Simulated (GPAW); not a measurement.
# Deformation density of ScAs

ScAs in the cubic space group Fm3̄m, with a = 5.482 Å. The map shows the electron density less that of free, spherical, neutral atoms set at the same places, in a plane through an As atom and its nearest Sc neighbour. It comes from a density by PBE in GPAW (a 450 eV cutoff and 7 × 7 × 7 k-points). The cell and the atoms were relaxed with PBE first. Orange marks more electrons than in the free atoms, purple fewer; grey discs hide the 0.65 Å about each nucleus in or near the plane.

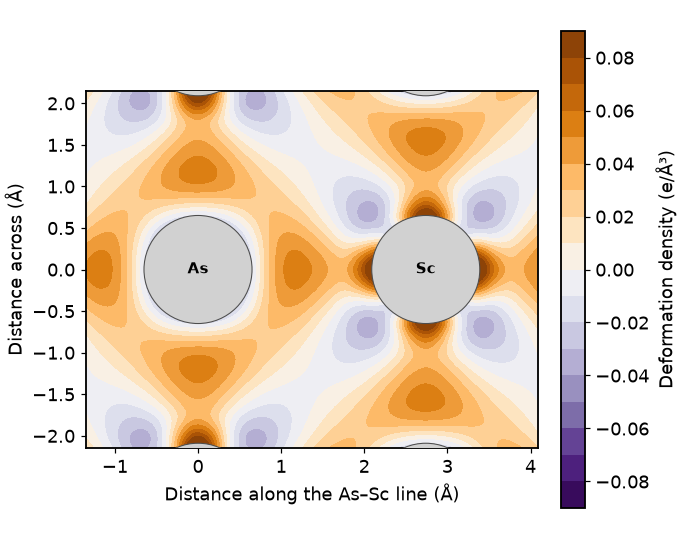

**Does electron density gather or thin out halfway between As and Sc?** It gathers: the map stands at 0.052 e/Å³ there.

**What would the map show for atoms that didn't interact?** Zero everywhere, since the free atoms' density is taken off.

**How far apart are As and Sc?** 2.74 Å, read along the horizontal axis.

Summed over the region nearest to each atom, the charges are As −0.26 e and Sc +0.26 e (positive: electrons lost).

Unless a measurement is named, the values are calculated.

Run time: 6.5 s on 4 MPI ranks of Arm Neoverse V1, shared host (GPAW, SCF and density, PBE, ScAs, 2 atoms, k-mesh 7×7×7, cutoff 450 eV).
